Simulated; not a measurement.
**Geometry relaxation of CH₅GaO**

CH₅GaO, computed with RKS PBE/def2-SVP.

The input holds or restrains some coordinates. It belongs to a series of runs on one base structure; here: pulled along the bonds that form and break, towards end A. Figures and captions count atoms from 1; the log counts them from 0 in places.

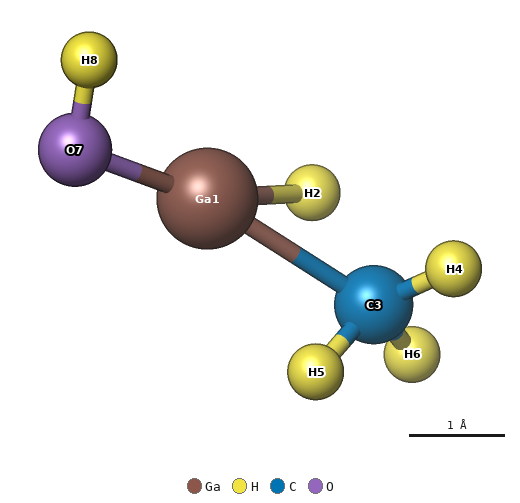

Fig. 1: The input geometry (ball-and-stick view, seen at a tilt; atoms are numbered from 1 in the order of the input). Sticks mark near contacts. Bond lengths as drawn: C–Ga 2.18 Å, C–H 1.11 Å, Ga–H 1.77 Å, Ga–O 1.79 Å and H–O 1.01 Å.

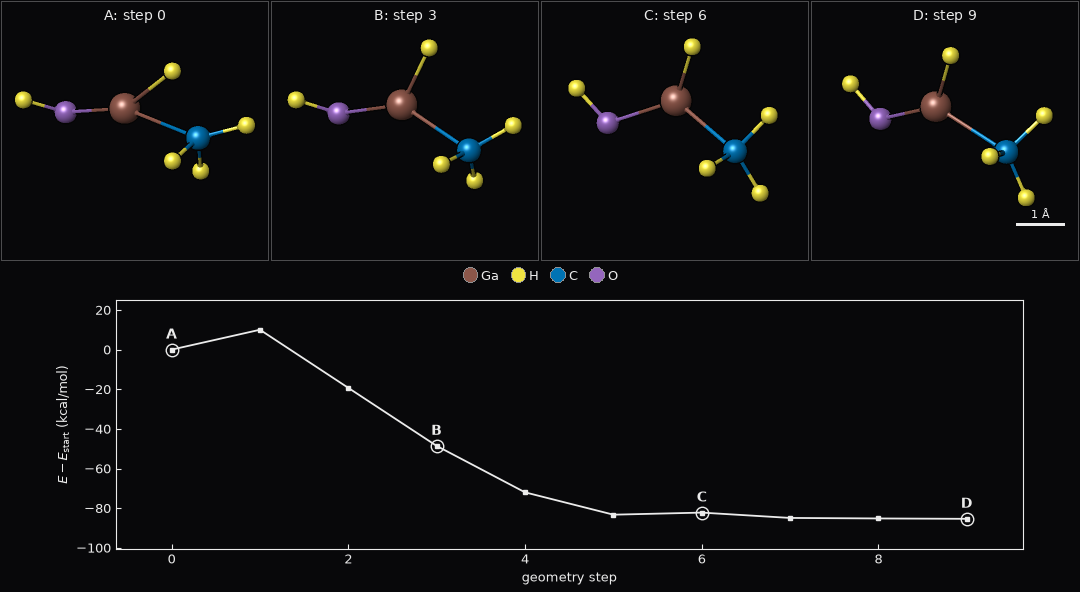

Fig. 2: Frames of the restrained relaxation (ball-and-stick view, seen at a tilt) above the curves, on which the letters mark them (the first geometry is step 0 here and step 1 in the log).

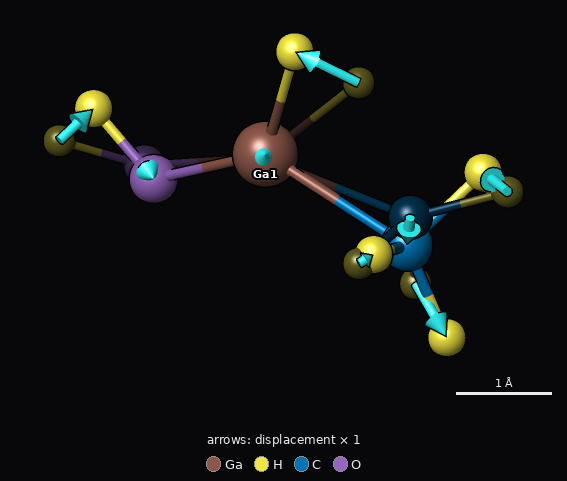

Fig. 3: Start (faint) and end (solid) with the displacements as teal arrows, at true length (ball-and-stick view, seen at a tilt). The two geometries are laid on each other by the best rigid fit. The largest move after the best rigid fit is that of H2, 0.77 Å. Largest moves by element: H 0.77 Å, C 0.39 Å, O 0.32 Å, Ga 0.32 Å. Among the contacts that change: Ga1–C3 2.180 → 1.959 Å, Ga1–H2 1.770 → 1.560 Å, O7–H8 1.010 → 0.975 Å. Among the angles that change: Ga1–C3–H5 73.7° → 126.2°, H2–Ga1–C3 43.9° → 83.9°, Ga1–C3–H6 141.1° → 102.2°. The energy falls by 85.4 kcal/mol in 9 geometry steps. The largest force component goes from 4.2 to 1.3 eV/Å. (Atoms are counted from 1 in the order of the input.)

These pictures come from the run below.

**The input**
```yaml
crystal:
  periodic: [false, false, false]
  atoms:
    - { symbol: Ga, position_ang: [0.0, 0.0, 0.0] }
    - { symbol: H, position_ang: [1.0314, 0.0, 1.4384] }
    - { symbol: C, position_ang: [2.1439, 0.0, 0.3949] }
    - { symbol: H, position_ang: [2.4735, -1.0462, 0.2247] }
    - { symbol: H, position_ang: [2.0074, 0.508, -0.5825] }
    - { symbol: H, position_ang: [2.9135, 0.5381, 0.9867] }
    - { symbol: O, position_ang: [-1.5501, 0.0, -0.895] }
    - { symbol: H, position_ang: [-2.0598, -0.8467, -0.6865] }
basis:
  gaussian: { orbitals: def2-SVP }
hamiltonian:
  xc: pbe
relax:
  f_tol: 0.15
  max_steps: 25
  restrain:
    - { distance: [1, 2], at: 2.31, k: 30.0 }
    - { distance: [0, 1], at: 1.57, k: 30.0 }
    - { distance: [0, 2], at: 1.98, k: 30.0 }
```

Launched with:
```bash
dft run input.yaml --threads 2 --pin off --max-ram 3072MiB --backend cpu --events-out ev --progress --plain --runs-dir out
```

**What the program printed**
```
The last accepted step is kept in [file] (removed where the run ends without a failure and the disk answers)
Engine: dft, aarch64-unknown-linux-gnu
Functional definition: PBE
  parameter kappa = 0.804
  parameter beta = 0.06672455060314922
  exchange = pbe_x(kappa = kappa, mu = beta*pi^2/3)
  correlation = pbe_c(beta = beta)
946 factors; their error is unknown
mean field evaluation 1: about -55503.4318 eV, gradient 8.5e1 eV
mean field evaluation 2: about -55399.6662 eV, gradient 1.9e2 eV
mean field evaluation 4: about -55518.0357 eV, gradient 1.6e1 eV
mean field evaluation 8: about -55518.8365 eV, gradient 6.9e-1 eV
mean field evaluation 16: about -55518.7992 eV, gradient 1.5e-3 eV
mean field -55518.79922619 eV, -2040.2782395687 hartree, gradient 5.4e-5 eV, S^2 0.000000; 2 other end points of the search recorded, 0 dependent functions left out
the calculation of the forces begins
reference -55518.79926327 eV, -2040.2782409313 hartree; 25, 25 occupied and 60, 60 virtual orbitals, 946 factors
relax step   1: F+E_penalty+E_count = -55518.79922619 eV  Δ(F+E_penalty+E_count) = +0.000e0 eV  max|allowed force component| = 4.158e0 eV/Å  E_restraint = 10.43584198 eV  max|allowed force component, restraints' pulls added| = 1.770e1 eV/Å  Δτ_max = 0.0000 Å  (66 SCF iters, accepted)
  distance H 1 - C 2 = 1.5253 Å
  distance Ga 0 - H 1 = 1.7700 Å
  distance Ga 0 - C 2 = 2.1800 Å
these checks for a lower state are left out or cut short: starts, cluster_reference, orbital_swaps, neighbouring_geometries, increment
946 factors; their error is unknown
mean field evaluation 32: about -55517.5752 eV, gradient 1.1e1 eV
mean field -55518.36380224 eV, -2040.2622380339 hartree, gradient 1.6e-5 eV, S^2 0.000000; 0 other end points of the search recorded, 0 dependent functions left out
[... from here on the field's lines of each further geometry are left out, up to the last ...]
relax step   2: F+E_penalty+E_count = -55518.36380224 eV  Δ(F+E_penalty+E_count) = +4.354e-1 eV  max|allowed force component| = 3.822e0 eV/Å  E_restraint = 4.37517392 eV  max|allowed force component, restraints' pulls added| = 1.380e1 eV/Å  Δτ_max = 0.1948 Å  (56 SCF iters, accepted)
relax step   3: F+E_penalty+E_count = -55519.63535688 eV  Δ(F+E_penalty+E_count) = -1.272e0 eV  max|allowed force component| = 2.730e0 eV/Å  E_restraint = 0.93787441 eV  max|allowed force component, restraints' pulls added| = 6.717e0 eV/Å  Δτ_max = 0.1995 Å  (38 SCF iters, accepted)
relax step   4: F+E_penalty+E_count = -55520.90514797 eV  Δ(F+E_penalty+E_count) = -1.270e0 eV  max|allowed force component| = 1.988e0 eV/Å  E_restraint = 0.09857126 eV  max|allowed force component, restraints' pulls added| = 3.421e0 eV/Å  Δτ_max = 0.1949 Å  (29 SCF iters, accepted)
relax step   5: F+E_penalty+E_count = -55521.92076879 eV  Δ(F+E_penalty+E_count) = -1.016e0 eV  max|allowed force component| = 2.033e0 eV/Å  E_restraint = 0.19733919 eV  max|allowed force component, restraints' pulls added| = 3.618e0 eV/Å  Δτ_max = 0.2000 Å  (29 SCF iters, accepted)
relax step   6: F+E_penalty+E_count = -55522.40978552 eV  Δ(F+E_penalty+E_count) = -4.890e-1 eV  max|allowed force component| = 2.028e0 eV/Å  E_restraint = 0.26411415 eV  max|allowed force component, restraints' pulls added| = 1.528e0 eV/Å  Δτ_max = 0.1953 Å  (33 SCF iters, accepted)
relax step   7: F+E_penalty+E_count = -55522.36417009 eV  Δ(F+E_penalty+E_count) = +4.562e-2 eV  max|allowed force component| = 1.426e0 eV/Å  E_restraint = 0.10162396 eV  max|allowed force component, restraints' pulls added| = 7.614e-1 eV/Å  Δτ_max = 0.2000 Å  (33 SCF iters, accepted)
relax step   8: F+E_penalty+E_count = -55522.48088569 eV  Δ(F+E_penalty+E_count) = -1.167e-1 eV  max|allowed force component| = 1.336e0 eV/Å  E_restraint = 0.12994831 eV  max|allowed force component, restraints' pulls added| = 8.681e-1 eV/Å  Δτ_max = 0.1948 Å  (34 SCF iters, accepted)
relax step   9: F+E_penalty+E_count = -55522.49227276 eV  Δ(F+E_penalty+E_count) = -1.139e-2 eV  max|allowed force component| = 1.255e0 eV/Å  E_restraint = 0.07474687 eV  max|allowed force component, restraints' pulls added| = 4.379e-1 eV/Å  Δτ_max = 0.1991 Å  (34 SCF iters, accepted)
the calculation of the forces begins
reference -55522.50051864 eV, -2040.4142595575 hartree; 25, 25 occupied and 60, 60 virtual orbitals, 946 factors
relax step  10: F+E_penalty+E_count = -55522.50048283 eV  Δ(F+E_penalty+E_count) = -8.210e-3 eV  max|allowed force component| = 1.290e0 eV/Å  E_restraint = 0.06218434 eV  max|allowed force component, restraints' pulls added| = 1.399e-1 eV/Å  Δτ_max = 0.1139 Å  (28 SCF iters, accepted)
  distance H 1 - C 2 = 2.3699 Å
  distance Ga 0 - H 1 = 1.5603 Å
  distance Ga 0 - C 2 = 1.9585 Å
946 factors; their error is unknown
mean field evaluation 128: about -55522.5005 eV, gradient 2.2e-5 eV
mean field -55522.50048283 eV, -2040.4142582414 hartree, gradient 1.3e-5 eV, S^2 0.000000; 1 other end points of the search recorded, 0 dependent functions left out
the calculation of the forces begins
reference -55522.50051864 eV, -2040.4142595575 hartree; 25, 25 occupied and 60, 60 virtual orbitals, 946 factors
Total energy: -55522.50051864 eV, -2040.4142595575 hartree
Atom 0 at     0.179644    -0.187333     0.180408 Å, force     0.839444     0.033550     0.270280 eV/Å
Atom 1 at     0.521657    -0.487670     1.672855 Å, force    -1.289832    -0.397442     0.998651 eV/Å
Atom 2 at     2.111881     0.084050     0.011278 Å, force     0.529560     0.339002    -1.201565 eV/Å
Atom 3 at     2.508159    -0.900382     0.342716 Å, force    -0.001061     0.012128    -0.003197 eV/Å
Atom 4 at     2.650470     0.401958    -0.903985 Å, force     0.013401    -0.005147     0.006404 eV/Å
Atom 5 at     2.322129     0.799460     0.833893 Å, force    -0.004380     0.009163    -0.020147 eV/Å
Atom 6 at    -1.264530    -0.157163    -0.874953 Å, force    -0.055534     0.007307    -0.067381 eV/Å
Atom 7 at    -2.069611    -0.399721    -0.381511 Å, force    -0.031597     0.001440     0.016956 eV/Å
Dipole moment:    -0.148062    -0.050236     0.119880 e Å
```

**Trajectory as extended XYZ (Å, eV, eV/Å), 10 frames, from step=1 to step=10**
```
8
Properties=species:S:1:pos:R:3:forces:R:3 step=1 energy=-55518.79923
Ga    0.0000    0.0000    0.0000   -3.6239  -0.1049   0.4406
H     1.0314    0.0000    1.4384    2.9659   0.0815  -2.8571
C     2.1439    0.0000    0.3949    2.2754  -0.2905   4.1580
H     2.4735   -1.0462    0.2247   -0.1621  -0.1619   0.0558
H     2.0074    0.5080   -0.5825   -0.7267   0.3944   0.1638
H     2.9135    0.5381    0.9867    0.8440   0.1317  -0.3935
O    -1.5501    0.0000   -0.8950   -2.0634  -0.9823  -1.2221
H    -2.0598   -0.8467   -0.6865    0.4908   0.9320  -0.3456
8
Properties=species:S:1:pos:R:3:forces:R:3 step=2 energy=-55518.36380
Ga    0.0457   -0.0039    0.0544   -0.8565  -0.3178   3.8219
H     0.8566    0.0020    1.5243   -1.3789   0.0556  -0.8607
C     2.2280   -0.0011    0.3157    0.4150  -0.6226   0.2683
H     2.4815   -1.0648    0.2135    0.2950  -0.2323  -0.5002
H     1.9969    0.5267   -0.6088    0.7950   0.6759  -1.5026
H     2.9433    0.5418    0.9703   -0.2953   0.2212  -0.2614
O    -1.5372   -0.0096   -0.8976    0.4080  -0.3760  -1.0157
H    -2.0551   -0.8378   -0.6911    0.6177   0.5960   0.0504
8
Properties=species:S:1:pos:R:3:forces:R:3 step=3 energy=-55519.63536
Ga    0.1143   -0.0117    0.1555   -0.3261  -0.4247   1.3209
H     0.6810    0.0032    1.6189   -2.5513   0.0080   1.6056
C     2.2598   -0.0125    0.1997    0.2828   0.5209   0.3042
H     2.4892   -1.0731    0.1929    0.3306  -0.5672  -0.8067
H     2.0248    0.5410   -0.6612    1.9232   0.7783  -2.7296
H     2.9226    0.5468    0.9659   -1.7223  -0.4825  -0.5960
O    -1.4934   -0.0165   -0.9035    1.4771  -0.5832   0.8249
H    -2.0385   -0.8239   -0.6876    0.5858   0.7504   0.0767
8
Properties=species:S:1:pos:R:3:forces:R:3 step=4 energy=-55520.90515
Ga    0.1918   -0.0301    0.1911   -0.7740  -0.2885   1.0496
H     0.5261    0.0033    1.7373   -1.9878  -0.0895   1.1114
C     2.2448    0.0041    0.1471   -0.5183  -0.2300  -0.8756
H     2.4990   -1.0882    0.1673    0.1308   0.5194  -0.8200
H     2.1203    0.5743   -0.7684    1.9666  -0.0818  -1.2662
H     2.8376    0.5235    0.9477   -1.0659   0.0001  -0.1971
O    -1.4389   -0.0275   -0.8644    1.7389  -0.3047   0.7979
H    -2.0209   -0.8061   -0.6770    0.5097   0.4749   0.2001
8
Properties=species:S:1:pos:R:3:forces:R:3 step=5 energy=-55521.92077
Ga    0.1685   -0.0489    0.2434   -0.0951  -0.0161   0.7191
H     0.4237   -0.0216    1.8008   -1.6207  -0.1792   0.9043
C     2.1715    0.0113    0.1257   -0.3941   0.9057  -2.0327
H     2.4985   -1.0308    0.1010    0.2556  -0.5315  -0.3849
H     2.3023    0.5418   -0.8446    1.0390  -0.3915  -0.0223
H     2.7450    0.5200    0.9297   -0.7056   0.1339   0.1034
O    -1.3655   -0.0446   -0.8441    1.3639  -0.1374   0.4928
H    -1.9841   -0.7741   -0.6312    0.1570   0.2161   0.2203
8
Properties=species:S:1:pos:R:3:forces:R:3 step=6 energy=-55522.40979
Ga    0.1462   -0.0589    0.2632    0.7859   0.1023   0.5061
H     0.3800   -0.0850    1.8049   -1.3604  -0.2463   0.9546
C     2.1007    0.0499    0.0779    1.1909  -0.6603  -2.0284
H     2.4994   -1.0358    0.0404   -0.4916   1.0669   0.2203
H     2.4935    0.5092   -0.8670    0.0580  -0.1165   0.2723
H     2.5801    0.5670    0.9392   -0.3875  -0.1292  -0.0121
O    -1.2557   -0.1063   -0.8739   -0.5612  -0.8629   0.4303
H    -1.9844   -0.6869   -0.5040    0.7659   0.8461  -0.3431
8
Properties=species:S:1:pos:R:3:forces:R:3 step=7 energy=-55522.36417
Ga    0.1433    0.1383    0.2296    0.7427  -0.8420   0.0539
H     0.4328   -0.1002    1.7417   -1.4098   0.0092   1.0897
C     2.0888    0.0663    0.0292    0.8784   0.3803  -1.4255
H     2.3500   -1.0256   -0.0111   -0.2514   0.2622   0.0636
H     2.6178    0.5548   -0.8243    0.0405  -0.1256   0.2351
H     2.4523    0.4616    0.9999    0.0526   0.0424  -0.1662
O    -1.1936   -0.2844   -0.9120   -0.2892  -0.0096   0.4990
H    -1.9315   -0.6576   -0.3724    0.2363   0.2831  -0.3495
8
Properties=species:S:1:pos:R:3:forces:R:3 step=8 energy=-55522.48089
Ga    0.1612   -0.0530    0.2272    0.6239  -0.1557  -0.1419
H     0.4568   -0.1998    1.7429   -1.3355  -0.2228   1.0997
C     2.1117    0.0784    0.0272    0.6297   0.4085  -1.0654
H     2.4296   -0.9904    0.0829    0.0029   0.0891   0.1003
H     2.6217    0.5289   -0.8517   -0.0038  -0.0735   0.0615
H     2.4483    0.5893    0.9648   -0.1410  -0.1835  -0.3426
O    -1.2224   -0.2980   -0.9196   -0.5902  -0.0797   0.8681
H    -2.0471   -0.5022   -0.3930    0.8141   0.2177  -0.5797
8
Properties=species:S:1:pos:R:3:forces:R:3 step=9 energy=-55522.49227
Ga    0.1855   -0.1321    0.1515    0.8634  -0.0568   0.6171
H     0.4835   -0.3807    1.6644   -1.2546  -0.3379   0.9819
C     2.1223    0.0866    0.0098    0.7013   0.3046  -1.1734
H     2.4846   -0.9379    0.2605   -0.0461   0.0723  -0.0115
H     2.6833    0.4522   -0.8752   -0.0126  -0.0353   0.0180
H     2.3552    0.7204    0.8926   -0.0422  -0.0050  -0.1046
O    -1.2739   -0.2080   -0.8574   -0.2832   0.0404  -0.4053
H    -2.0808   -0.4473   -0.3654    0.0740   0.0177   0.0778
8
Properties=species:S:1:pos:R:3:forces:R:3 step=10 energy=-55522.50048
Ga    0.1796   -0.1873    0.1804    0.8394   0.0336   0.2703
H     0.5217   -0.4877    1.6729   -1.2898  -0.3974   0.9987
C     2.1119    0.0840    0.0113    0.5296   0.3390  -1.2016
H     2.5082   -0.9004    0.3427   -0.0011   0.0121  -0.0032
H     2.6505    0.4020   -0.9040    0.0134  -0.0051   0.0064
H     2.3221    0.7995    0.8339   -0.0044   0.0092  -0.0201
O    -1.2645   -0.1572   -0.8750   -0.0555   0.0073  -0.0674
H    -2.0696   -0.3997   -0.3815   -0.0316   0.0014   0.0170
```

**Results in brief**

```json
{"quantity": "outcome", "value": "converged under the restraints of the input"}
{"quantity": "total energy", "value": "−55522.5005 eV"}
{"quantity": "mean-field energy", "value": "−55522.5005 eV"}
{"quantity": "largest force (length of the vector) at the end, held atoms and coordinates included", "value": "1.679 eV/Å"}
{"quantity": "hardware", "value": "2 threads of Arm Neoverse V1, 24 GiB of memory available, shared host"}
{"quantity": "wall time", "value": "16 s (CPU time 30 s)"}
{"quantity": "peak memory", "value": "0.12 GiB"}
```
